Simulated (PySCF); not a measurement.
**carbon tetrafluoride (CF₄): spin-spin couplings at several levels of theory**

Aim: compute the spin-spin couplings of carbon tetrafluoride (CF₄) (`FC(F)(F)F`) at several levels, and see how far they spread and what each costs.

Computed with PySCF 2.14.0, with density-fitted response routines of our own, on a single molecule in the gas phase. Atoms count from 0, in the outputs and in this text.

## 1. Starting geometry

5 atoms, charge 0, multiplicity 1; geometry from: GFN2-xTB. The atoms were then displaced at random by about 0.01 Å, so the start is not that level's minimum.

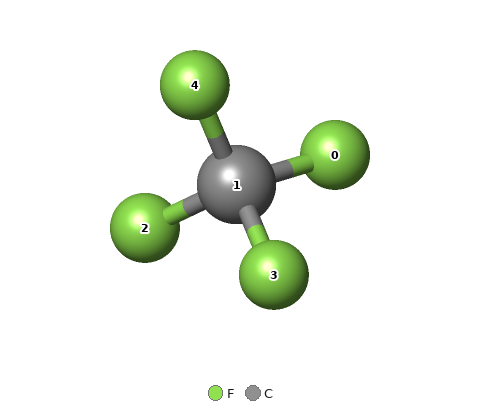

The starting geometry (fluorine green, carbon grey), atoms numbered; sticks join atoms by distance.

## 2. Optimising the geometry at PBE0-D3(BJ)/def2-SVP

Job settings and geometry (Å):

```
{"job": {"xc": "PBE0", "basis": "def2-SVP", "d3": "d3bj", "grid": 1, "shake": 0.01, "kind": "geom"}, "charge": 0, "multiplicity": 1}
F      0.402730     1.088440    -0.584190
C     -0.003940    -0.003960    -0.005600
F     -0.535250    -0.812620    -0.907670
F      1.072710    -0.572600     0.557430
F     -0.902670     0.266770     0.902130
```

Run with:

```sh
> OMP_NUM_THREADS=1 python probes_run.py task.json out
```

One launch serves the whole session: the jobs run in the order shown.

Log:

```text
step   0  E = -436.74472361  max force = 0.019744
step   1  E = -436.74565414  max force = 0.013504
step   2  E = -436.74593131  max force = 0.002666
step   3  E = -436.74595996  max force = 0.000353
step   4  E = -436.74596452  max force = 0.000292
optimisation converged
```

It took 6.9 s on 1 thread of Arm Neoverse V1, shared host; peak memory 0.31 GiB.

Along the way:

```csv
step,energy from step 0 (eV),largest force component (eV/Å)
0,0.0000,1.0153
1,-0.0253,0.6944
2,-0.0329,0.1371
3,-0.0336,0.0182
4,-0.0338,0.0150
```

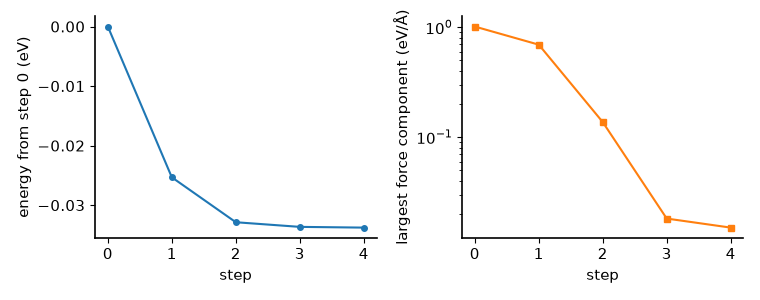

Energy and force, step by step.

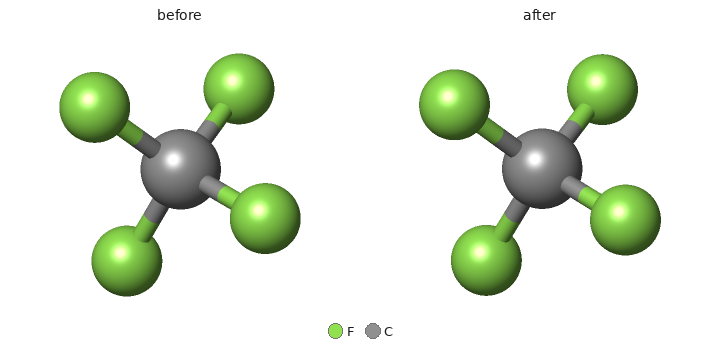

The geometry before (left) and after (right).

Close pairs (by a distance rule), those that changed most:

```csv
bond,before (Å),after (Å),change (Å)
C1–F3,1.341,1.315,-0.027
F0–C1,1.301,1.316,+0.015
C1–F4,1.306,1.316,+0.010
C1–F2,1.323,1.316,-0.007
```

The end geometry stands in the next job.

```csv
at the end point,value
point group (found at 0.08 Å tolerance),Td
"rotational constants (GHz, main isotopes)","5.765, 5.764, 5.759"
dipole moment (D),0.00
```

## 3. Spin-spin couplings: LDA/pcJ-1

Job settings and geometry (Å):

```
{"job": {"kind": "j", "xc": "LDA", "basis": "pcJ-1"}, "charge": 0, "multiplicity": 1}
F      0.395217     1.098342    -0.607495
C      0.006781    -0.006829    -0.007546
F     -0.505313    -0.831577    -0.895570
F      1.039348    -0.576436     0.573918
F     -0.902453     0.282530     0.898792
```

Method: LDA/pcJ-1 indirect spin-spin coupling, non-relativistic, gas phase.

Log:

```text
coarse grid: 5432 points
cycle   1  E = -434.5220435199  dE =  8.752e-01  |g| = 9.530e-01  |ddm| = 1.987e+00
cycle   2  E = -434.1620477030  dE =  3.600e-01  |g| = 1.876e+00  |ddm| = 1.123e+00
cycle   3  E = -434.6601557616  dE = -4.981e-01  |g| = 2.630e-02  |ddm| = 7.375e-01
cycle   4  E = -434.6602302962  dE = -7.453e-05  |g| = 8.842e-03  |ddm| = 1.156e-02
cycle   5  E = -434.6602388212  dE = -8.525e-06  |g| = 2.771e-03  |ddm| = 3.459e-03
final grid: 57624 points
cycle   6  E = -434.6595410152  dE = -1.264e-04  |g| = 6.947e-03  |ddm| = 9.609e-03
cycle   7  E = -434.6595256359  dE =  1.538e-05  |g| = 1.248e-02  |ddm| = 7.805e-03
cycle   8  E = -434.6595466648  dE = -2.103e-05  |g| = 6.997e-04  |ddm| = 5.376e-03
cycle   9  E = -434.6595467132  dE = -4.844e-08  |g| = 2.857e-04  |ddm| = 3.696e-04
cycle  10  E = -434.6595467257  dE = -1.242e-08  |g| = 8.876e-05  |ddm| = 1.559e-04
cycle  11  E = -434.6595467267  dE = -1.022e-09  |g| = 1.321e-05  |ddm| = 3.467e-05
cycle  12  E = -434.6595467267  dE = -2.387e-11  |g| = 1.219e-06  |ddm| = 7.033e-06
converged SCF energy = -434.6595467267

Indirect spin-spin couplings (Hz)
  i      j    bonds     total        FC       PSO       DSO        SD
  0 F    1 C    1   -364.689  -326.248   -45.434     1.626     5.366
  0 F    2 F    2   -102.274   -17.730  -113.661    -0.621    29.737
  0 F    3 F    2   -102.012   -17.357  -113.668    -0.622    29.634
  0 F    4 F    2   -102.388   -17.695  -113.863    -0.619    29.790
  1 C    2 F    1   -364.526  -326.027   -45.479     1.625     5.355
  1 C    3 F    1   -364.270  -325.659   -45.567     1.626     5.330
  1 C    4 F    1   -364.644  -326.187   -45.446     1.626     5.363
  2 F    3 F    2   -101.820   -16.687  -114.129    -0.621    29.616
  2 F    4 F    2   -102.215   -17.748  -113.561    -0.621    29.716
  3 F    4 F    2   -101.957   -17.151  -113.815    -0.622    29.631
```

Wall time 4.7 s (1 thread of Arm Neoverse V1, shared host); peak memory 0.38 GiB.

Couplings of 1 Hz or more, nine at most for each number of bonds, with means over like pairs (isotopes 13C, 19F):

```csv
pair,bonds,J (Hz),Fermi contact (Hz)
F0–C1,1,-364.5,-326.0
F0–F2,2,-102.1,-17.4
```

## 4. Spin-spin couplings: PBE/pcJ-1

Settings changed since step 3:

```diff
@@ -1,2 +1,2 @@
-{"job": {"kind": "j", "xc": "LDA", "basis": "pcJ-1"}, "charge": 0, "multiplicity": 1}
+{"job": {"kind": "j", "xc": "PBE", "basis": "pcJ-1"}, "charge": 0, "multiplicity": 1}
 F      0.395217     1.098342    -0.607495
```

Method: PBE/pcJ-1 indirect spin-spin coupling, non-relativistic, gas phase.

Log:

```text
coarse grid: 5432 points
cycle   1  E = -436.8710450505  dE =  9.092e-01  |g| = 9.977e-01  |ddm| = 1.981e+00
cycle   2  E = -436.4971977158  dE =  3.738e-01  |g| = 1.924e+00  |ddm| = 1.158e+00
cycle   3  E = -437.0210765950  dE = -5.239e-01  |g| = 2.758e-02  |ddm| = 7.632e-01
cycle   4  E = -437.0211435031  dE = -6.691e-05  |g| = 1.297e-02  |ddm| = 1.998e-02
cycle   5  E = -437.0211725425  dE = -2.904e-05  |g| = 3.327e-03  |ddm| = 8.363e-03
cycle   6  E = -437.0211737272  dE = -1.185e-06  |g| = 1.322e-03  |ddm| = 1.761e-03
final grid: 57624 points
cycle   7  E = -437.0861523855  dE = -2.535e-04  |g| = 8.467e-03  |ddm| = 1.291e-02
cycle   8  E = -437.0861309402  dE =  2.145e-05  |g| = 1.491e-02  |ddm| = 9.202e-03
cycle   9  E = -437.0861628141  dE = -3.187e-05  |g| = 3.250e-04  |ddm| = 5.785e-03
cycle  10  E = -437.0861628125  dE =  1.594e-09  |g| = 3.411e-04  |ddm| = 3.048e-04
cycle  11  E = -437.0861628283  dE = -1.582e-08  |g| = 9.562e-05  |ddm| = 1.797e-04
cycle  12  E = -437.0861628295  dE = -1.215e-09  |g| = 1.740e-05  |ddm| = 4.783e-05
cycle  13  E = -437.0861628296  dE = -4.343e-11  |g| = 1.737e-06  |ddm| = 9.034e-06
converged SCF energy = -437.0861628296

Indirect spin-spin couplings (Hz)
  i      j    bonds     total        FC       PSO       DSO        SD
  0 F    1 C    1   -381.622  -344.329   -44.280     1.629     5.357
  0 F    2 F    2    -86.573    -8.663  -110.329    -0.617    33.036
  0 F    3 F    2    -86.700    -8.680  -110.341    -0.618    32.940
  0 F    4 F    2    -87.526    -9.484  -110.519    -0.615    33.092
  1 C    2 F    1   -381.411  -344.060   -44.324     1.629     5.343
  1 C    3 F    1   -381.090  -343.622   -44.410     1.629     5.313
  1 C    4 F    1   -381.542  -344.234   -44.292     1.629     5.354
  2 F    3 F    2    -87.036    -8.528  -110.778    -0.617    32.887
  2 F    4 F    2    -85.909    -8.082  -110.232    -0.617    33.022
  3 F    4 F    2    -85.996    -7.815  -110.480    -0.618    32.916
```

It took 7.7 s on 1 thread of Arm Neoverse V1, shared host; peak memory 0.37 GiB.

In short: J(F0,C1) -381.4 Hz, J(F0,F2) -86.6 Hz (means over like pairs).

## 5. Indirect couplings: KT2/pcJ-1

Settings changed since step 4:

```diff
@@ -1,2 +1,2 @@
-{"job": {"kind": "j", "xc": "PBE", "basis": "pcJ-1"}, "charge": 0, "multiplicity": 1}
+{"job": {"kind": "j", "xc": "KT2", "basis": "pcJ-1"}, "charge": 0, "multiplicity": 1}
 F      0.395217     1.098342    -0.607495
```

Level: KT2/pcJ-1 indirect spin-spin coupling, non-relativistic, gas phase.

Log:

```text
coarse grid: 5432 points
cycle   1  E = -442.9002265295  dE =  9.699e-01  |g| = 1.243e+00  |ddm| = 1.957e+00
cycle   2  E = -442.4274182952  dE =  4.728e-01  |g| = 2.211e+00  |ddm| = 1.376e+00
cycle   3  E = -443.1215177828  dE = -6.941e-01  |g| = 5.862e-02  |ddm| = 9.178e-01
cycle   4  E = -443.1218962952  dE = -3.785e-04  |g| = 3.216e-02  |ddm| = 5.241e-02
cycle   5  E = -443.1220758665  dE = -1.796e-04  |g| = 3.378e-03  |ddm| = 1.945e-02
cycle   6  E = -443.1220767532  dE = -8.867e-07  |g| = 1.907e-03  |ddm| = 1.799e-03
final grid: 57624 points
cycle   7  E = -443.2932868064  dE = -7.559e-04  |g| = 5.099e-02  |ddm| = 3.261e-02
cycle   8  E = -443.2927045734  dE =  5.822e-04  |g| = 8.150e-02  |ddm| = 5.023e-02
cycle   9  E = -443.2936231906  dE = -9.186e-04  |g| = 2.550e-03  |ddm| = 3.226e-02
cycle  10  E = -443.2936242080  dE = -1.017e-06  |g| = 8.422e-04  |ddm| = 1.762e-03
cycle  11  E = -443.2936243196  dE = -1.116e-07  |g| = 1.785e-04  |ddm| = 4.997e-04
cycle  12  E = -443.2936243235  dE = -3.966e-09  |g| = 5.876e-05  |ddm| = 1.008e-04
cycle  13  E = -443.2936243240  dE = -4.868e-10  |g| = 2.950e-06  |ddm| = 2.674e-05
converged SCF energy = -443.2936243240

Indirect spin-spin couplings (Hz)
  i      j    bonds     total        FC       PSO       DSO        SD
  0 F    1 C    1   -403.593  -369.311   -41.488     1.630     5.576
  0 F    2 F    2   -139.056   -60.725  -119.658    -0.621    41.948
  0 F    3 F    2   -138.865   -60.386  -119.666    -0.622    41.809
  0 F    4 F    2   -139.242   -60.787  -119.843    -0.619    42.006
  1 C    2 F    1   -403.479  -369.137   -41.530     1.630     5.559
  1 C    3 F    1   -403.298  -368.839   -41.613     1.631     5.524
  1 C    4 F    1   -403.554  -369.255   -41.500     1.630     5.571
  2 F    3 F    2   -138.809   -59.859  -120.096    -0.621    41.767
  2 F    4 F    2   -138.970   -60.707  -119.565    -0.621    41.924
  3 F    4 F    2   -138.830   -60.208  -119.802    -0.622    41.801
```

Wall time 7.7 s (1 thread of Arm Neoverse V1, shared host); peak memory 0.37 GiB.

In short: J(F0,C1) -403.5 Hz, J(F0,F2) -139.0 Hz (means over like pairs).

## 6. J couplings: PBE0/pcJ-1

Settings changed since step 5:

```diff
@@ -1,2 +1,2 @@
-{"job": {"kind": "j", "xc": "KT2", "basis": "pcJ-1"}, "charge": 0, "multiplicity": 1}
+{"job": {"kind": "j", "xc": "PBE0", "basis": "pcJ-1"}, "charge": 0, "multiplicity": 1}
 F      0.395217     1.098342    -0.607495
```

Level: PBE0/pcJ-1 indirect spin-spin coupling, non-relativistic, gas phase.

Log:

```text
coarse grid: 5432 points
cycle   1  E = -436.8699035469  dE =  9.516e-01  |g| = 9.995e-01  |ddm| = 1.941e+00
cycle   2  E = -436.7259226746  dE =  1.440e-01  |g| = 1.463e+00  |ddm| = 9.945e-01
cycle   3  E = -437.0295534741  dE = -3.036e-01  |g| = 3.123e-02  |ddm| = 5.747e-01
cycle   4  E = -437.0296673759  dE = -1.139e-04  |g| = 1.569e-02  |ddm| = 2.166e-02
cycle   5  E = -437.0296984028  dE = -3.103e-05  |g| = 1.291e-03  |ddm| = 7.583e-03
cycle   6  E = -437.0296986083  dE = -2.055e-07  |g| = 3.884e-04  |ddm| = 7.671e-04
final grid: 57624 points
cycle   7  E = -437.0779867537  dE = -1.464e-04  |g| = 4.223e-03  |ddm| = 9.145e-03
cycle   8  E = -437.0779851969  dE =  1.557e-06  |g| = 5.271e-03  |ddm| = 3.750e-03
cycle   9  E = -437.0779891520  dE = -3.955e-06  |g| = 2.685e-04  |ddm| = 2.096e-03
cycle  10  E = -437.0779891583  dE = -6.296e-09  |g| = 1.133e-04  |ddm| = 1.501e-04
cycle  11  E = -437.0779891603  dE = -1.932e-09  |g| = 2.713e-05  |ddm| = 6.338e-05
cycle  12  E = -437.0779891604  dE = -8.765e-11  |g| = 7.710e-06  |ddm| = 1.314e-05
converged SCF energy = -437.0779891604

Indirect spin-spin couplings (Hz)
  i      j    bonds     total        FC       PSO       DSO        SD
  0 F    1 C    1   -341.869  -305.854   -43.242     1.626     5.600
  0 F    2 F    2    -29.710    33.484   -97.823    -0.617    35.245
  0 F    3 F    2    -29.778    33.542   -97.840    -0.619    35.138
  0 F    4 F    2    -30.522    32.802   -98.003    -0.616    35.296
  1 C    2 F    1   -341.658  -305.579   -43.288     1.626     5.582
  1 C    3 F    1   -341.322  -305.113   -43.378     1.626     5.543
  1 C    4 F    1   -341.788  -305.756   -43.254     1.626     5.596
  2 F    3 F    2    -29.921    33.885   -98.266    -0.617    35.077
  2 F    4 F    2    -29.168    33.947   -97.731    -0.618    35.233
  3 F    4 F    2    -29.122    34.353   -97.975    -0.618    35.118
```

It took 8.5 s on 1 thread of Arm Neoverse V1, shared host; peak memory 0.56 GiB.

Key values: J(F0,C1) -341.7 Hz, J(F0,F2) -29.7 Hz (means over like pairs).

## 7. Indirect couplings: B97-2/pcJ-1

Settings changed since step 6:

```diff
@@ -1,2 +1,2 @@
-{"job": {"kind": "j", "xc": "PBE0", "basis": "pcJ-1"}, "charge": 0, "multiplicity": 1}
+{"job": {"kind": "j", "xc": "B97-2", "basis": "pcJ-1"}, "charge": 0, "multiplicity": 1}
 F      0.395217     1.098342    -0.607495
```

With the program's defaults for keys left out, this is: B97-2/pcJ-1 indirect spin-spin coupling, non-relativistic, gas phase.

Log:

```text
coarse grid: 5432 points
cycle   1  E = -437.1518732361  dE =  9.502e-01  |g| = 1.048e+00  |ddm| = 1.945e+00
cycle   2  E = -436.9763749971  dE =  1.755e-01  |g| = 1.568e+00  |ddm| = 1.051e+00
cycle   3  E = -437.3237471027  dE = -3.474e-01  |g| = 2.158e-02  |ddm| = 6.206e-01
cycle   4  E = -437.3238042576  dE = -5.715e-05  |g| = 1.022e-02  |ddm| = 1.377e-02
cycle   5  E = -437.3238161975  dE = -1.194e-05  |g| = 1.580e-03  |ddm| = 4.856e-03
cycle   6  E = -437.3238165547  dE = -3.571e-07  |g| = 4.614e-04  |ddm| = 1.004e-03
final grid: 57624 points
cycle   7  E = -437.3612137306  dE = -1.413e-04  |g| = 1.561e-02  |ddm| = 1.139e-02
cycle   8  E = -437.3611949475  dE =  1.878e-05  |g| = 1.909e-02  |ddm| = 1.219e-02
cycle   9  E = -437.3612410097  dE = -4.606e-05  |g| = 1.246e-03  |ddm| = 7.253e-03
cycle  10  E = -437.3612412690  dE = -2.593e-07  |g| = 1.846e-04  |ddm| = 6.851e-04
cycle  11  E = -437.3612412741  dE = -5.066e-09  |g| = 3.473e-05  |ddm| = 1.003e-04
cycle  12  E = -437.3612412742  dE = -1.513e-10  |g| = 8.465e-06  |ddm| = 1.684e-05
converged SCF energy = -437.3612412742

Indirect spin-spin couplings (Hz)
  i      j    bonds     total        FC       PSO       DSO        SD
  0 F    1 C    1   -340.704  -304.878   -42.776     1.626     5.324
  0 F    2 F    2    -44.117    18.820   -96.841    -0.618    34.522
  0 F    3 F    2    -43.775    19.293   -96.861    -0.619    34.413
  0 F    4 F    2    -43.992    19.053   -97.016    -0.616    34.587
  1 C    2 F    1   -340.529  -304.643   -42.821     1.626     5.309
  1 C    3 F    1   -340.241  -304.236   -42.909     1.626     5.279
  1 C    4 F    1   -340.668  -304.826   -42.788     1.626     5.320
  2 F    3 F    2    -43.346    20.164   -97.282    -0.618    34.389
  2 F    4 F    2    -44.225    18.650   -96.750    -0.619    34.493
  3 F    4 F    2    -43.860    19.360   -96.995    -0.619    34.394
```

It took 8.4 s on 1 thread of Arm Neoverse V1, shared host; peak memory 0.57 GiB.

In short: J(F0,C1) -340.5 Hz, J(F0,F2) -43.9 Hz (means over like pairs).

(Continued in part 2 of 2.)
